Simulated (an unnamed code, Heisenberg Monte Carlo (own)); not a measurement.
# 1 ML Co on Nb(110), 1 substrate layers, relaxed: checking a spin model with pencil and paper

Task: from a short table of exchange couplings for 1 ML Co on Nb(110), 1 substrate layers, relaxed, derive the molecular field and what follows from it.

Main program and level: unnamed code; PBE; plane-wave spin-polarised DFT, collinear, PAW, exchange couplings from one run's states; PAW set soft_1.

In doubt: couplings from runs with rigid moments are approximate, which bears on exchange couplings and what follows from them.

## 1. Set-up

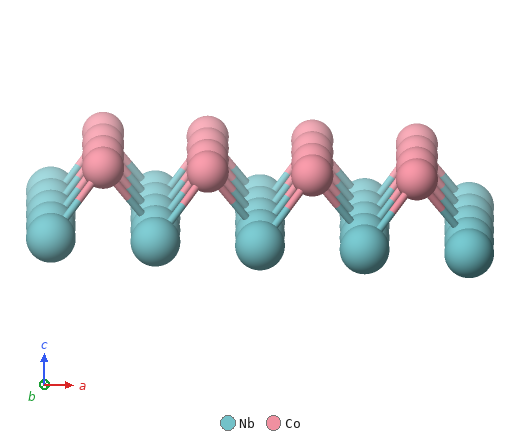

The starting structure, seen nearly edge on (niobium teal, cobalt pink). 4×4×1 cells are drawn. Bonds to atoms that aren't drawn are left out. Some periodic images of atoms are drawn too.

The cell holds 2 atoms: 1 Nb and 1 Co. Its edges and angles: a = 2.882 Å, b = 2.882 Å, c = 16.115 Å, α = 90.0°, β = 90.0°, γ = 109.5°. Relaxed from a cell built as: pseudomorphic film on a typed substrate lattice, hard-sphere layer spacings, unrelaxed, 14 A of vacuum. Vacuum lies along c.

## 2. What the run gave

File input.yaml:

```yaml
crystal:
  lattice:
    - [1.66395, -2.353181, 0.0]
    - [1.66395, 2.353181, 0.0]
    - [0.0, 0.0, 16.114917]
  atoms:
    - { symbol: Nb, position: [0.0, 0.0, 0.44632309] }
    - { symbol: Co, position: [0.5, 0.5, 0.55367691], spin: 1.3 }
magnetization:
  spin_polarized: true
kpoints:
  mp_grid: { grid: [14, 14, 1] }
  band_path:
    path:
      - [0.0, 0.0, 0.0]
      - [0.5, -0.5, 0.0]
      - [0.6250000364, -0.3749999636, 0.0]
      - [0.3749999636, 0.3749999636, 0.0]
      - [0.0, 0.0, 0.0]
      - [0.5, 0.0, 0.0]
    npoints: 11
hamiltonian:
  xc: pbe
  pseudopotentials: { kind: paw, paw: { folder: soft_1 } }
scf:
  occupations: { method: fermi_dirac, width: 0.15 }
  lower_state_search: "off"
output:
  write_bands: true
  eigenstates:
    nscf_kmesh: { grid: [24, 24, 1] }
    top_band: c22
    exchange_couplings: { magnetic: [{ species: Co }] }
checkpoint:
  read: ground.run
```

Run with:

```console
> dft run input.yaml --threads 4 --pin off --max-ram 8192MiB --backend cpu --events-out ev --progress --plain --runs-dir out
```

Numbers of over 12 decimals in the logs are rounded to 6 here.

What it wrote:

```text
[...]
k-point 0 ↑: bands = [... 11 lower, -1.1344, -0.7606, -0.5237, -0.4769, 0.1191, 0.8926, 2.9340, 3.6229, ... 2 higher]
  k-point 1 ↑: bands = [... 11 lower, -1.1873, -0.7740, -0.6049, -0.3657, 0.1943, 0.9290, 2.7595, 3.4444, ... 2 higher]
  k-point 2 ↑: bands = [... 11 lower, -1.2807, -0.8692, -0.6460, -0.1807, 0.3529, 1.0078, 2.4615, 3.3402, ... 2 higher]
  k-point 56 ↓: bands = [... 11 lower, -1.1125, 0.7191, 1.4278, 1.4847, 2.8635, 3.4535, 3.4550, 6.3542, ... 2 higher]
[key lines of the parts left out:]
SCF converged after 3 iterations
Magnetization: 1.5697 μB (15.7848 up, 14.2152 down)
Free energy (F): -9676.216647 eV
Fermi energy:    1.013703 eV
```

Wall time 5.7 min (4 threads of Arm Neoverse V1, shared host); peak memory 1.5 GiB.

This run about the ferromagnetic state, at constrained moments, gave the couplings below. The convention is E = −Σ J_ij e_i·e_j over ordered pairs of unit vectors, so every pair counts twice and J > 0 favours parallel moments. The Co atoms that carry the moments see the same couplings, so one of them stands for all; s is +1 for neighbours whose moment is parallel in this state and −1 for opposed ones.

| distance (Å) | neighbours z | s | J (meV) |
| --- | --- | --- | --- |
| 2.88 | 4 | +1 | 6.21 |
| 3.33 | 2 | +1 | 1.17 |
| 4.71 | 2 | +1 | 5.73 |
| 5.52 | 4 | +1 | 1.31 |
| 5.76 | 4 | +1 | 0.129 |

Shells beyond 5.76 Å are left out: from this cut on the running sum stays, over the next shells, within 2.5 % of the sum out to 6.7 Å, so closeness to the program's value is partly built in; the exercise shows the formula.

## 3. Mean-field temperature

In mean field each spin sees h = 2 J₀ m along its own direction, with J₀ = Σ z s J (the 2 comes from counting each pair twice). For classical unit spins m = coth x − 1/x with x = h/k_BT, which is x/3 for small x, so order sets in at k_BT = 2 J₀/3.

| distance (Å) | z × s × J | term (meV) | running J₀ (meV) | 2 J₀/3k_B (K) |
| --- | --- | --- | --- | --- |
| 2.88 | 4 × (+1) × (6.21) | 24.8 | 24.8 | 192 |
| 3.33 | 2 × (+1) × (1.17) | 2.34 | 27.2 | 210 |
| 4.71 | 2 × (+1) × (5.73) | 11.5 | 38.6 | 299 |
| 5.52 | 4 × (+1) × (1.31) | 5.24 | 43.9 | 339 |
| 5.76 | 4 × (+1) × (0.129) | 0.516 | 44.4 | 343 |

With k_B = 0.08617 meV/K: T = 2 × 44.40 / (3 × 0.08617) = 343 K. The program, summing all shells, gives 349 K.

## 4. Spin waves

A small precession e_i ∝ exp(iq·R_i) about the ferromagnet obeys ħω(q) = (2g/μ)[J(0) − J(q)], without damping, with g = 2, μ = 1.573 the moment in Bohr magnetons that a rotation carries, and J(q) = Σ J cos(q·R). At the point Y, q = (0.500, -0.500, 0.000) in fractions of the reciprocal vectors:

| distance (Å) | z | Σ cos(q·R) | (z − Σ cos) × J (meV) |
| --- | --- | --- | --- |
| 2.88 | 4 | -4.00 | 49.7 |
| 3.33 | 2 | 2.00 | 0 |
| 4.71 | 2 | 2.00 | 0 |
| 5.52 | 4 | -4.00 | 10.5 |
| 5.76 | 4 | 4.00 | 0 |

The sum is 60.2 meV, so ħω = 4 × 60.16 / 1.573 = 153 meV. The program's branch has 151 meV there.

## 5. Energies of other orders

The energy of a collinear order is −Σ z s J a spin, with the signs s of that order. Summed by program over every pair out to 6.7 Å, against the free energies of self-consistent runs at a smearing of 0.15 eV (meV a magnetic atom, above «ferro +»; q in fractions of the reciprocal vectors of the smallest cell):

| typed order | from the couplings | self-consistent | largest moment (μB) |
| --- | --- | --- | --- |
| antiferro q=(1/2,1/2,0) +− | 60.2 | 54.8 | 1.08 |
| antiferro q=(0,1/2,0) +− | 57.7 | 55.8 | 1.12 |

## 6. Outcome

```yaml
j0_from_the_table: 44.4 meV
mean_field_temperature_by_hand: 343 K
mean_field_temperature_of_the_program: 349 K
magnon_at_y_by_hand_and_by_the_program: 153 and 151 meV
```

The table gives J₀ = 44.4 meV and a mean-field temperature of 343 K, 1.6 % from the program's value. Summed by distance, the neighbours at 2.88 Å support the order most, with 24.8 meV. The couplings miss the energies of the other orders by up to 10 %; leaving out the last 1 Å of pairs moves the sums by under 0.01 meV.

Caveats: Isotropic couplings in fewer than three dimensions give no order above 0 K, so the mean-field number is a scale of the couplings and no transition. Couplings at another state differ pair by pair by 30 % of their summed size (both at constrained moments), so a Heisenberg model is only rough here. In sibling runs with other settings (the kind of rotation; 1 of 1 at rigid moments) this order has 283 K in mean field. This exercise is set only for crystals whose listed pairs give the program's mean-field value within 4 %, so that agreement is no test of the method. Temperatures are for classical spins of fixed length. The program's own search for lower states was off in the run that this rests on.

[Logs and program files are shortened in this print: banners, set-up blocks, solver, clock and traceback lines can be left out without a mark of their own.]

[Logs are printed without paths, hosts, clocks, repeated set-up lines and the standing remarks that a program may print on its own settings, such as how far it seeks lower states.]

[Hosts, paths, dates, database ids (printed as entryN), source tags and the programs' standing remarks are cut or masked in the printed files.]

[Where a cell is said to come from a database of computed structures, the database is the Materials Project.]
